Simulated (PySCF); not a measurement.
# Cl$_{2}$H$_{2}$Si, SMILES `Cl[SiH2]Cl`: electronic structure

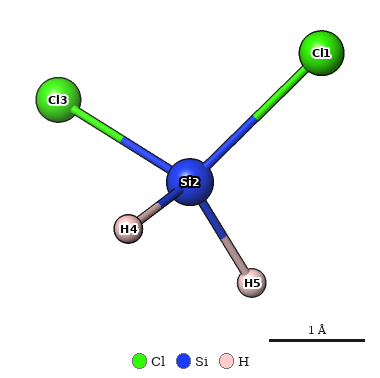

The molecule, with its atoms numbered as below. No frequency check shows the geometry to be a minimum.

Cartesian coordinates (Å):

```
Cl1     -1.6423   -0.4029   -0.0000
Si2      0.0000    0.7550    0.0000
Cl3      1.6423   -0.4029    0.0000
H4      -0.0002    1.5638    1.2093
H5       0.0002    1.5638   -1.2093
```

### 1. Bonding charge

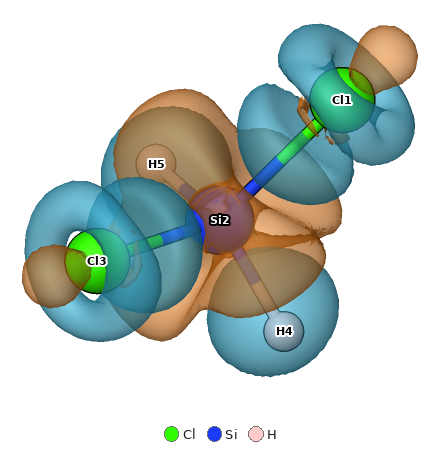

Deformation density (molecule less spherical, spin-averaged free atoms at the same positions), surfaces at ±0.04 e/Å³; light blue: gain, orange: loss.

Method: PBE0/def2-TZVP; geometry: GFN2-xTB; program: PySCF.

How much density has each bond gained at its critical point, relative to the free atoms?

Answer. Si2–H4 and Si2–H5: +0.27 e/Å³ at the bond critical point (bond length 1.46 Å, Mayer order 0.9). Cl1–Si2 and Si2–Cl3: +0.08 e/Å³ at the bond critical point (bond length 2.01 Å, Mayer order 1.2); up to 0.6 Å beside the axis the gain reaches +0.22 e/Å³. In all, 1.1 electrons gather in the regions of gain relative to the promolecule. A small or negative value marks a very polar bond, one between electron-rich atoms, whose free-atom densities already overlap strongly, a long bond to a heavier atom, or a closed-shell contact such as a hydrogen bond.

Where do the Hirshfeld charges lie?

Answer. The highest Hirshfeld charge is on Si2 (+0.33 e), the lowest on Cl1 and Cl3 (−0.10 e).

```json
{"atom": "Cl1", "charge (e)": "−0.10"}
{"atom": "Si2", "charge (e)": "+0.33"}
{"atom": "Cl3", "charge (e)": "−0.10"}
{"atom": "H4", "charge (e)": "−0.07"}
{"atom": "H5", "charge (e)": "−0.07"}
```

### 2. Bond critical points

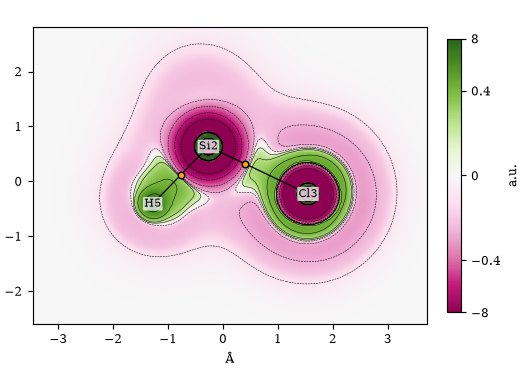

Negative Laplacian of the density (−∇²ρ) in the plane of Si2, Cl3 and H5 (green positive, pink negative, colour scale in a.u., logarithmic beyond ±0.04), with bond paths and bond critical points (dots).

Sort the bonds in the plane by the sign of ∇²ρ at their critical points.

Answer. At none is it concentrated. Depleted (∇²ρ > 0): Si2–H5 (+0.17 a.u., H = −0.086); Si2–Cl3 (+0.29 a.u., H = −0.055). A positive Laplacian with clearly negative H marks a strongly polar covalent bond, whose critical point lies close to the core of the less electronegative atom.

Where along Si2–Cl3 does the critical point lie?

Answer. 0.73 Å from Si2 and 1.28 Å from Cl3.

### 3. Electrostatic potential

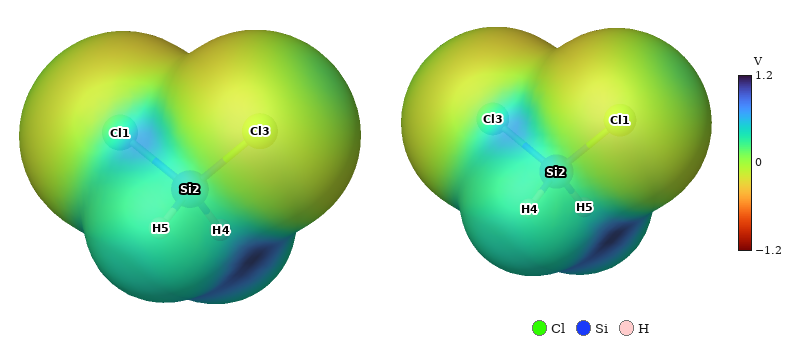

Electrostatic potential on the surface of electron density 0.001 a.u. (back view left, front view right).

Where are the extremes of the potential on the surface?

Answer. Highest: 1.12 V, about equally far (2.0 Å) from Si2, H4 and H5. Further maxima include 0.68 V, 1.8 Å from H4, and at like points elsewhere; 0.17 V, 2.0 Å from Cl1. Lowest: −0.29 V, 2.1 Å from Cl3, and at like points elsewhere. The surface is sampled at points, so like sites can differ by a few per cent and only the strongest of them is named.

Does Cl1 carry a σ-hole?

Answer. Yes: a local maximum of +0.17 V lies on the extension of the Si2–Cl1 bond.

### 4. Excited states

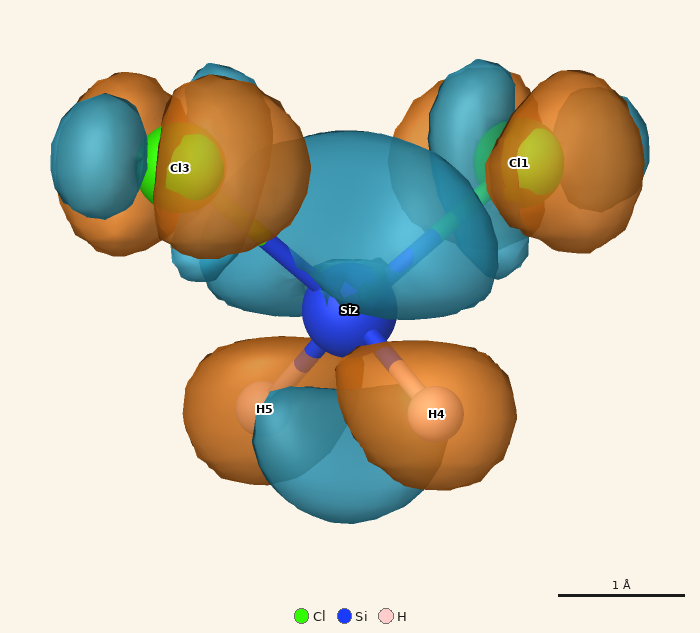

Unrelaxed difference density of S₂ less the ground state (TDA singlet states), ±0.03 e/Å³; light blue: gain, orange: loss.

Method: PBE0/def2-SVP; geometry: GFN2-xTB; program: PySCF. Without diffuse functions Rydberg states are missing, so the states' numbers hold for this basis only.

How does the charge move on excitation?

Answer. 0.72 e is displaced in all, of which about 0.3 e passes between atoms: Cl1 and Cl3 (0.10 e each) and H4 and H5 (0.06 e each) lose electrons and Si2 (0.33 e) gains them. The state: 8.11 eV (153 nm), f = 0.000 (very weak); the leading pair carries 100 %; hole on Cl1 and Cl3 (30 % each), Si2 (16 %) and H4 and H5 (12 % each), electron on Si2 (49 %), Cl1 and Cl3 (20 % each) and H4 and H5 (6 % each); their centroids lie 0.1 Å apart; S₁ lies within 0.1 eV of it.

### 5. In an electric field

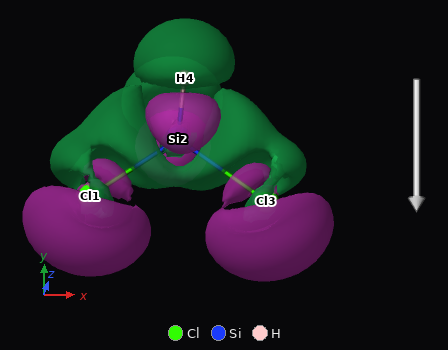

Change of the electron density in a uniform field of 0.41 V/Å along −y (arrow), surfaces at ±0.002 e/Å³ (green: gain, purple: loss).

Computed with PySCF, B3LYP/6-311+G**, geometry: GFN2-xTB. The basis has diffuse s and p functions alone, which still leaves polarisabilities too small, most of all across bonds.

The field was applied in both directions; the picture shows the one opposite to the script's first.

What dipole is induced, and what polarisability does it imply?

Answer. The induced dipole is 0.87 D (along the field); α along this axis, from the fields in both directions, is 42 bohr³ (6.3 Å³).

### 6. Removing or adding an electron

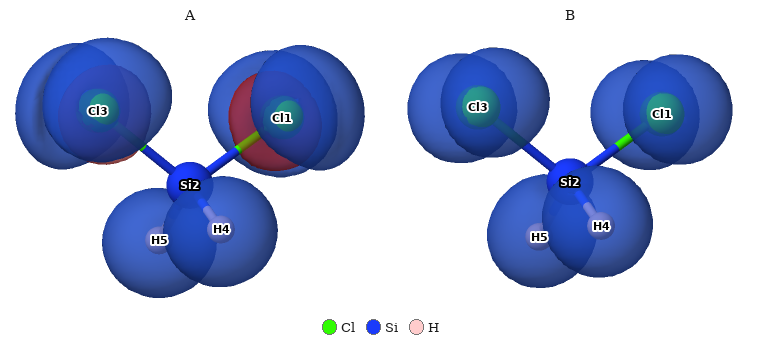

The Fukui function f⁻ from two separate SCF calculations and the density of the HOMO, at ±0.015 e/Å³ (blue positive, red negative).

PySCF calculation, PBE/def2-TZVP, gas phase; geometry: GFN2-xTB.

Which panel is which, and how good is the frozen-orbital picture?

Answer. A is f⁻ (it has negative regions), B the HOMO density. The HOMO lies on Cl1 and Cl3 (29 % each), Si2 (17 %) and H4 and H5 (13 % each); f⁻ (Hirshfeld-condensed) is largest on Cl1 and Cl3 (0.30 each); the vertical ionisation energy is 10.79 eV. Relaxation shifts 2 % of the electron between atoms. The orbital energy is −7.71 eV.

### 7. Stretching a bond

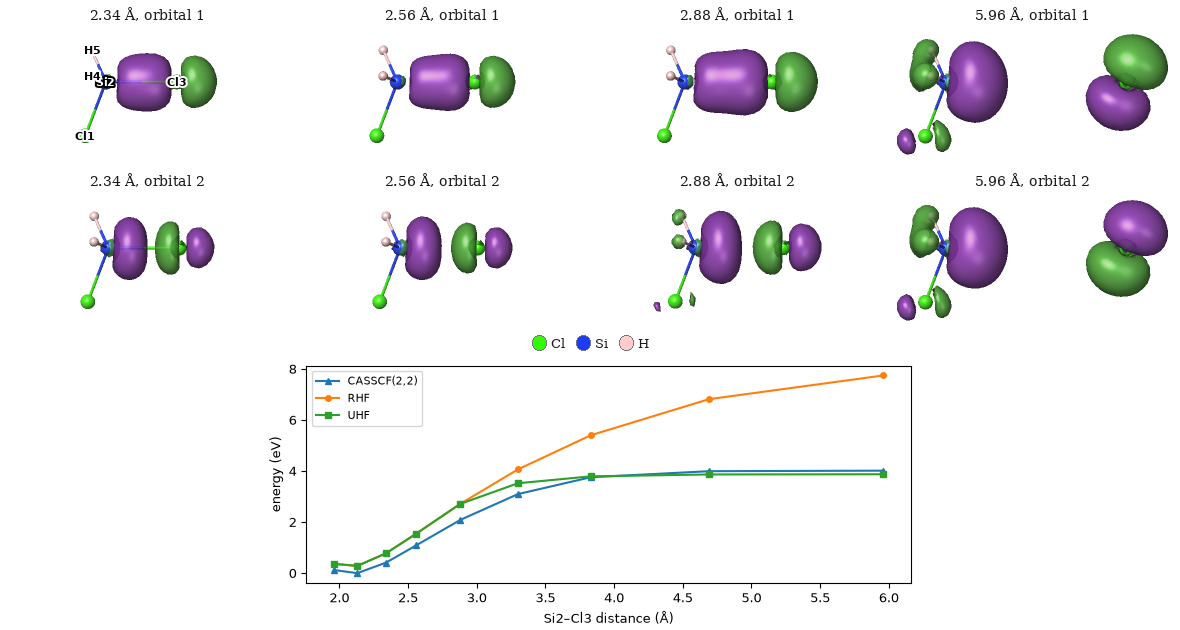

Rigid stretch of the Si2–Cl3 bond. The two CASSCF(2,2) natural orbitals nearest half filling (orbital 1 the more occupied). Below: energies along the scan, from the lowest point of the three curves.

Level of theory: def2-SVP basis (PySCF), at a geometry from GFN2-xTB.

How do the occupations change along the stretch?

Answer. 2.34 Å: 1.97 and 0.03; 2.56 Å: 1.95 and 0.05; 2.88 Å: 1.91 and 0.09; 5.96 Å: 1.01 and 0.99. At the longest distance computed (5.96 Å) they are 1.01 and 0.99, and the effective number of unpaired electrons is 2.0.

Where does the UHF solution part from RHF?

Answer. Between 2.56 Å (⟨S²⟩ = 0, the two coincide) and 2.88 Å (⟨S²⟩ = 0.06); at 5.96 Å ⟨S²⟩ is 1.01 and UHF lies 3.9 eV below RHF.

How much energy does the stretch cost?

Answer. By CASSCF, 4.0 eV from the lowest point of the scan (2.13 Å) to 5.96 Å; RHF gives 7.5 eV from its own lowest point. The fragments aren't relaxed and dynamic correlation is missing, so this isn't a bond dissociation energy.

Timing: 5 timed runs behind this (inputs of 5 atoms) took 5.3 to 76 s of wall time each (median 15 s), on one thread of Intel Xeon 6975P-C (Granite Rapids). The hosts were shared with other jobs, which can slow a run.
